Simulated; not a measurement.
C₃H₁₀O₄Ti (SMILES C[O][Ti]([OH])([O]C)[O]C)

```xyz
18

C    -2.1811    1.6212   -0.2142
O    -1.2754    0.8854    0.5437
Ti    0.3296    0.1003    0.5396
O     1.3973    0.8568    1.7968
O     1.0668    0.3516   -1.0676
C     2.1489    0.8319   -1.7971
O     0.1445   -1.6464    0.8672
C    -0.7269   -2.7204    1.0119
H    -2.3000    2.6246    0.2087
H    -1.8441    1.7186   -1.2528
H    -3.1601    1.1300   -0.2125
H     1.9178    0.4309    2.4784
H     2.7047    0.0004   -2.2444
H     2.8321    1.4062   -1.1611
H     1.7978    1.4831   -2.6048
H    -0.4327   -3.3268    1.8752
H    -1.7574   -2.3794    1.1644
H    -0.6994   -3.3568    0.1204
```

Geometry: PBE0-D4/def2-TZVP.

The calculation used RKS PBE0-D4/def2-TZVPP.

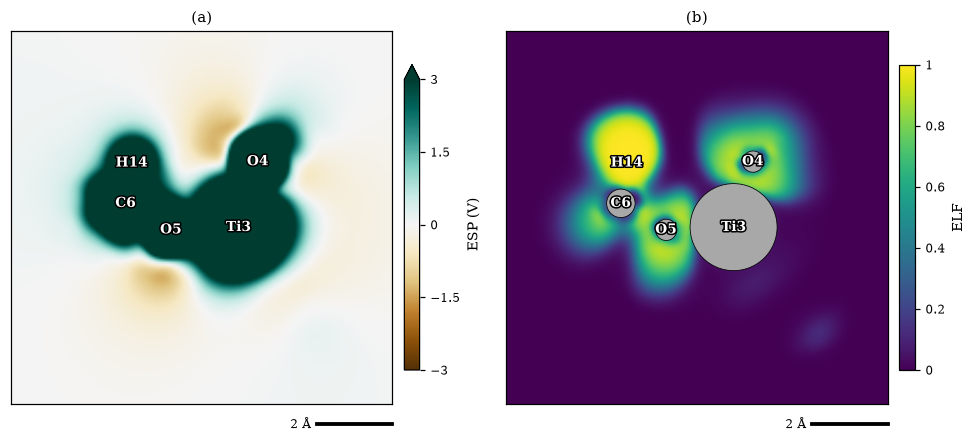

Figure 1. (a) molecular electrostatic potential; (b) electron localisation function on the plane of atoms Ti3, O5 and C6. Grey discs cover the atomic cores in the ELF map.

### Describe what can be read from this map.

- Atoms in the plane: Ti, O, C and H.
- C–O (1.39 Å): the ELF peaks at about 0.90 between the atoms (a polar covalent bond).
- Ti–O (1.79 Å): the ELF peaks at about 0.80 in the valence shell of O, 0.5 Å from its nucleus, and is about 0.25 at the midpoint.
- C–H (1.10 Å): the ELF climbs to about 1 towards the hydrogen, as it does in any bond to H: an ordinary covalent bond to hydrogen.
- In this plane, outside the dense part of the molecule, the potential is most negative (−1.4 V) near O5.

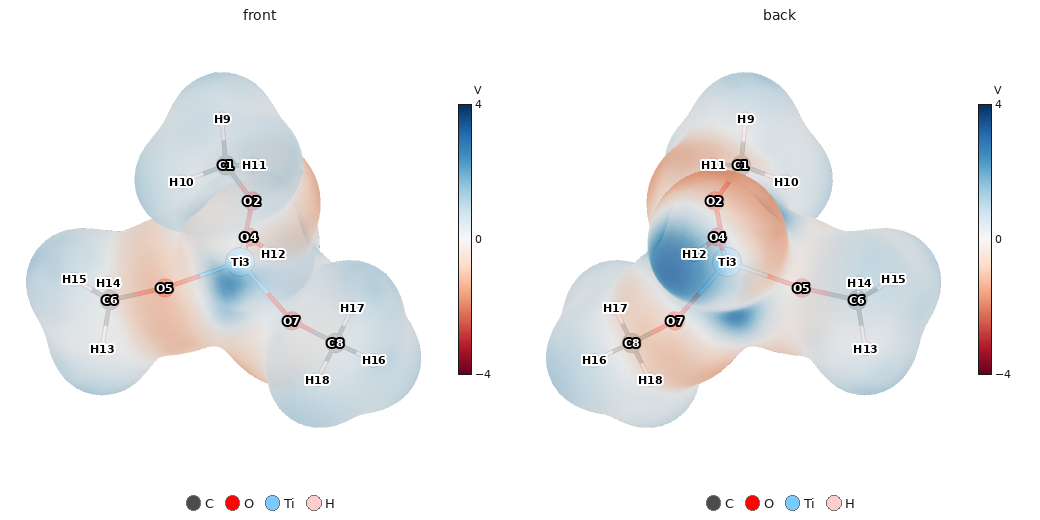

Figure 2. The electrostatic potential painted on the density surface at 0.004 e/bohr³, seen from the front and from behind; the colour scale runs from red (negative) to blue (positive).

### Which sites attract a positive test charge, and which a negative one?

A positive charge is drawn to the negative regions and a negative charge to the positive ones. The most negative region (about −1.7 V) lies over O4, the most positive (about +2.9 V) over Ti3 and H12. O4 is a likely acceptor of a hydrogen bond.

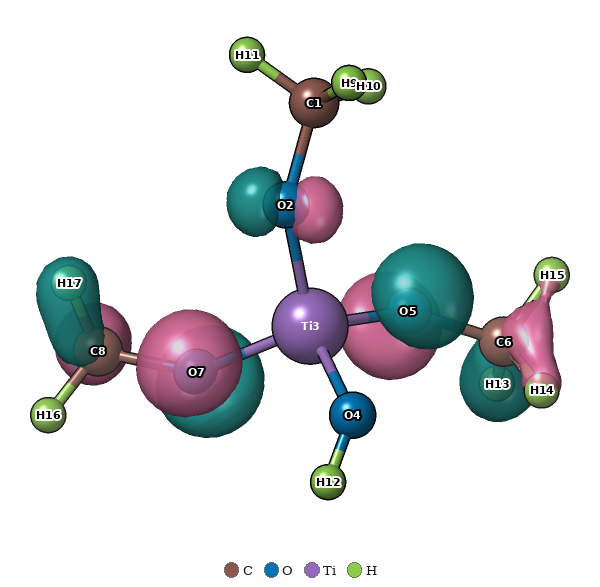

Figure 3. One frontier orbital at ±0.15 Å⁻³ᐟ² (teal and pink are the two phases), seen at an oblique angle.

### Which orbital is it: HOMO or LUMO?

The HOMO, at −7.70 eV. Its weight (Hirshfeld) is mainly on O7 (about 30 %), O5 (about 30 %), C8 (about 5 %) and C6 (about 5 %).

The PBE0-D4/def2-TZVPP single point behind this (18 atoms in its input) needed 14 s on one NVIDIA H100 GPU, with 5 threads of AMD EPYC 7R13. Command: `dft run in.yaml --threads 5 --pin off --events-out ev --progress --plain --max-ram 66560MiB --backend cuda --devices 0, --max-vram 37GiB`. The host and GPU were shared, so the time is rough. The program was a development build.
